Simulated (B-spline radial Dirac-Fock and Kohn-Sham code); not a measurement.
Mendelevium (Z = 101). Method: a Dirac–Hartree–Slater potential of the neutral atom, no hole, surface-current nucleus (computed with a B-spline radial code).

A figure with this caption is to be made: «Internal conversion coefficients by shell for electric multipoles at a transition energy of 740 keV (K and L shells).» What will it show?

The shells shown sum to 0.00849 (E1), 0.0304 (E2), 0.0896 (E3), 0.235 (E4), 0.594 (E5). The largest bar is K for E1, K for E2, K for E3, K for E4, L2 for E5.

The computed plot:

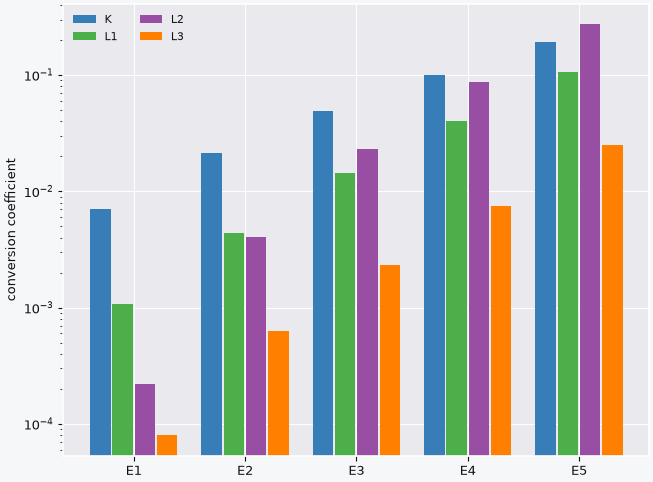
